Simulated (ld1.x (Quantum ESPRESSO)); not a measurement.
## Run report: Ga, pseudopotential generation

System: gallium (Ga, Z = 31), core [Ar], reference valence 3d10 4s1 4p2, valence charge 13.
Method: PAW potential, PBE, scalar-relativistic, made with ld1.x (Quantum ESPRESSO) 7.5.

## The input
```
 &input
   title='Ga', zed=31., rel=1, dft='PBE', iswitch=3,
   config='[Ar] 3d10 4s1 4p2',
   nld=3, rlderiv=3.00, eminld=-4.0, emaxld=5.0, deld=0.02
 /
 &inputp
   pseudotype=3, lpaw=.true., tm=.true., lloc=-2, rcloc=1.25,
   nlcc=.true., new_core_ps=.true.,
   which_augfun='PSQ', rmatch_augfun=0.45,
   file_pseudopw='Ga.UPF', file_wfcaegen='ae.wfc', file_wfcncgen='nc.wfc', file_beta='beta', file_chi='chi', file_wfcusgen='us.wfc'
 /
6
4S  1  0   1.00   0.00  0.85  0.85  0.0
4S  1  0   0.00   3.15  0.85  0.85  0.0
4P  2  1   2.00   0.00  2.10  2.75  0.0
4P  2  1   0.00   1.65  2.10  2.75  0.0
3D  3  2  10.00   0.00  0.50  0.70  0.0
3D  3  2   0.00  -1.10  0.50  0.70  0.0
 &test
   configts(1)='3d10 4s1 4p2'
 /
```

Run as:
```bash
ld1.x < Ga.in > Ga.out
```

## The program's output
```
     Program LD1 v.7.5
     --------------------------- All-electron run ----------------------------

     Ga
     scalar relativistic calculation

     atomic number is 31.00
     dft =PBE   lsd =0 sic =0 latt =0  beta=0.20 tr2=1.0E-14
     Exchange-correlation= PBE
                           (   1   4   3   4   0   0   0)
     mesh =1205 r(mesh) = 101.09016 a.u. xmin = -7.00 dx = 0.01250
     1 Ry =  13.60569312 eV, c = 137.03599908

     n l     nl                  e(Ry)          e(Ha)          e(eV)
     1 0     1S 1( 2.00)      -752.0318      -376.0159    -10231.9136
     2 0     2S 1( 2.00)       -92.9156       -46.4578     -1264.1818
     2 1     2P 1( 6.00)       -80.8997       -40.4499     -1100.6968
     3 0     3S 1( 2.00)       -11.0293        -5.5147      -150.0616
     3 1     3P 1( 6.00)        -7.4082        -3.7041      -100.7938
     3 2     3D 1(10.00)        -1.5461        -0.7730       -21.0351
     4 0     4S 1( 1.00)        -0.7382        -0.3691       -10.0436
     4 1     4P 1( 2.00)        -0.2461        -0.1231        -3.3484

     final scf error:  8.5E-15 reached in  34 iterations

     Etot =   -3887.398627 Ry,   -1943.699314 Ha,  -52890.752772 eV

     Ekin =    3953.480589 Ry,    1976.740295 Ha,   53789.843665 eV
     Encl =   -9364.231684 Ry,   -4682.115842 Ha, -127406.862630 eV
     Eh   =    1674.170646 Ry,     837.085323 Ha,   22778.252041 eV
     Exc  =    -150.818178 Ry,     -75.409089 Ha,   -2051.985848 eV

     normalization and overlap integrals

     s(1S/1S) =  1.000000  <r> =   0.0486  <r2> =    0.0032  r(max) =   0.0319
     s(2S/2S) =  1.000000  <r> =   0.2178  <r2> =    0.0560  r(max) =   0.1833
     s(2P/2P) =  1.000000  <r> =   0.1907  <r2> =    0.0446  r(max) =   0.1464
     s(3S/3S) =  1.000000  <r> =   0.6518  <r2> =    0.4906  r(max) =   0.5647
     s(3P/3P) =  1.000000  <r> =   0.6791  <r2> =    0.5440  r(max) =   0.5647
     s(3D/3D) =  1.000000  <r> =   0.8064  <r2> =    0.8506  r(max) =   0.5305
     s(4S/4S) =  1.000000  <r> =   2.2935  <r2> =    6.1048  r(max) =   1.8748
     s(4P/4P) =  1.000000  <r> =   3.2135  <r2> =   12.3614  r(max) =   2.4683

     ------------------------ End of All-electron run ------------------------

     --------------------- Generating PAW atomic setup --------------------

      Generating local potential from pseudized AE potential:
      Matching radius rcloc =   1.2500
      Enforcing V''(0)=0 (lloc=-2)

      Local pseudo, rcloc= 1.241 Estimated cut-off energy=    20.59 Ry

      Computing core charge for nlcc:

       r > 0.31 : true rho core
      Core charge pseudized with two Bessel functions
      Integrated core pseudo-charge :  14.62
      Wfc-us  4P rcutus= 2.762  Estimated cut-off energy=     9.97 Ry
      Wfc-us  4P rcutus= 2.762  Estimated cut-off energy=    18.48 Ry
      Wfc-us  3D rcutus= 0.698  Estimated cut-off energy=   231.45 Ry
      Wfc-us  3D rcutus= 0.698  Estimated cut-off energy=   232.79 Ry

 %%%%%%%%%%%%%%%%%%%%%%%%%%%%%%%%%%%%%%%%%%%%%%%%%%%%%%%%%%%%%%%%%%%%%%%%%%%%%%
     Error in routine invmat (1):
     error in DGETRF
 %%%%%%%%%%%%%%%%%%%%%%%%%%%%%%%%%%%%%%%%%%%%%%%%%%%%%%%%%%%%%%%%%%%%%%%%%%%%%%

     stopping ...
```

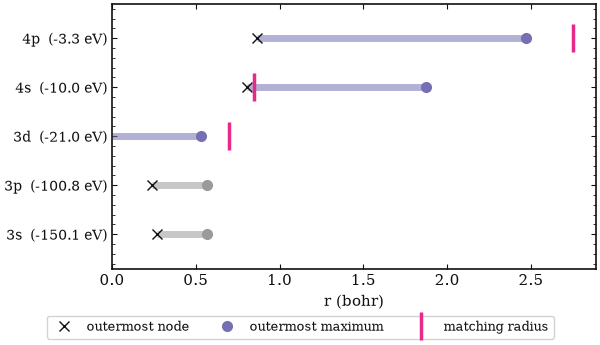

Figure 1. Outer shells of the all-electron reference atom: each bar runs from the outermost node (or the nucleus) to the outermost maximum of u(r); the tick is the radius chosen for the pseudo-wave. Shells without a tick have no pseudo-wave of their own. Levels, nodes and maxima are from ld1.x, scalar-relativistic.

- Radii against the shells: 3d: 0.70 bohr, outside the maximum; 4s: 0.85 bohr, between node and maximum; 4p: 2.75 bohr, outside the maximum.

## Outcome

- outcome: ended with an error
- hardware: 1 CPU thread, shared host

## Diagnosis

The generator stopped with the message “invmat: error in DGETRF”. In words: the matrix B = ⟨φ|χ⟩ of the projectors is singular.

Timing: the calculation behind this lasted 0.12 s of wall time on one thread (processor not recorded).
